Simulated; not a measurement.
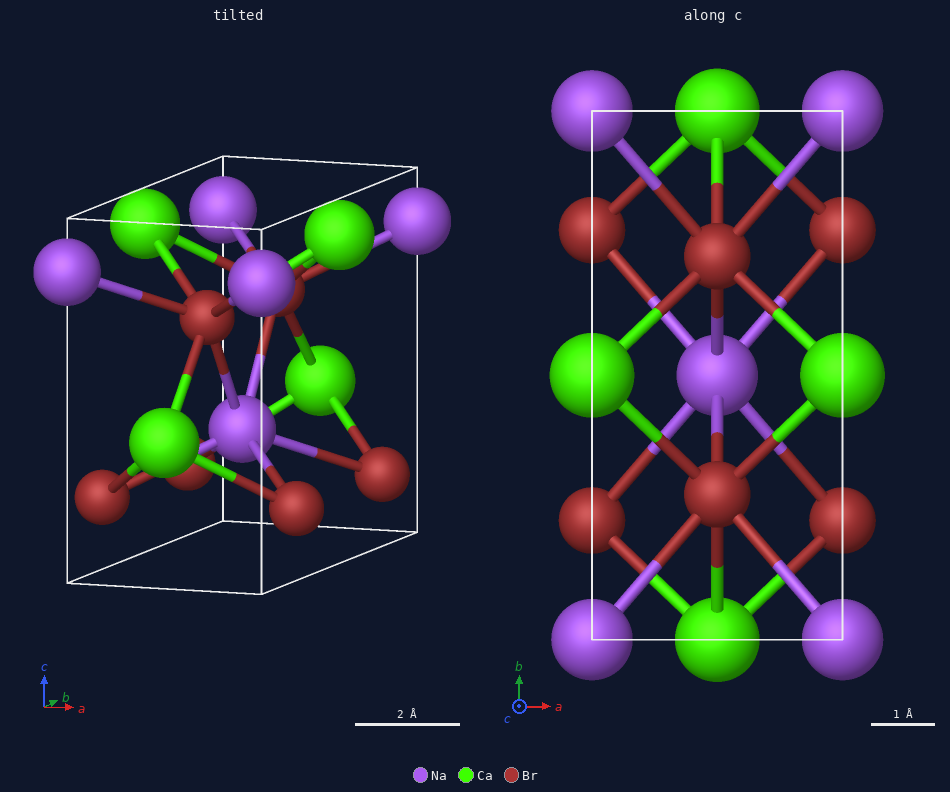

The structure above is drawn in ball-and-stick style and viewed slightly off an axis and along the c axis. Thin lines show the conventional unit cell, with boundary atoms drawn in all their periodic places. Cell: a = 4.00 Å, b = 8.45 Å, c = 7.11 Å, α = 90.00°, β = 90.00°, γ = 90.00°.

It goes back to a structure type filled with these elements by a generator (whether the compound takes this form wasn't checked). Earlier steps of the study may have refined or changed the cell and positions. It was the input of a calculation with the program.

Question: Give a description of the structure.

Answer: Formula: NaCaBr2. It is body-centred orthorhombic, space group Imm2 (No. 44). It has 8 atoms to the cell (2 Na, 2 Ca, 4 Br). About every Na there are six Br in a distorted trigonal prismatic arrangement at about 3.1 to 3.3 Å. The neighbours of Ca are six Br in a distorted trigonal prismatic arrangement at about 3.1 Å. Br is coordinated by three Na and three Ca in a distorted trigonal prismatic arrangement (about 3.1 to 3.3 Å to Na, 3.1 Å to Ca). The bonds build a three-dimensional framework.

Run with DFT PBE, scalar-relativistic, plane waves, PAW and these settings: E_cut = 420 eV, k-points about 0.13 Å⁻¹ apart, Gaussian smearing of 0.1 eV, no spin polarisation.

Question: Classify it as metallic or gapped, with the value.

Answer: A metal: bands cross the Fermi level.

Question: Estimate the Bader charges.

Answer: Na +0.80 e; Ca +1.13 e; Br -0.96 e.

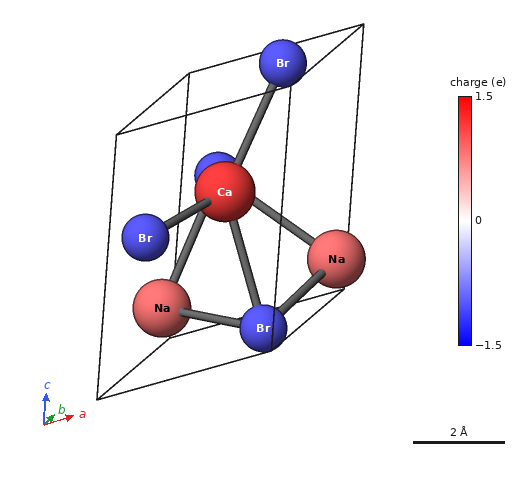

The atoms coloured by those charges. The run's cell of 4 atoms is drawn in a reduced setting, so axes and origin can differ from the first picture.

Question: Is this the optimised geometry for these settings?

Answer: Yes. All forces vanish to within 0.01 eV/Å. The pressure is 0.0 GPa, close to zero.

The PBE single point behind this (4 atoms in its input) needed 7 min on one thread of Arm Neoverse V1, with a peak memory of 1.6 GiB. Launch command: `dft run input.yaml --threads 1 --pin off --max-ram 2560MiB --backend cpu --events-out ev --progress --plain --runs-dir out`. The host was shared with other jobs. The program was a development build.
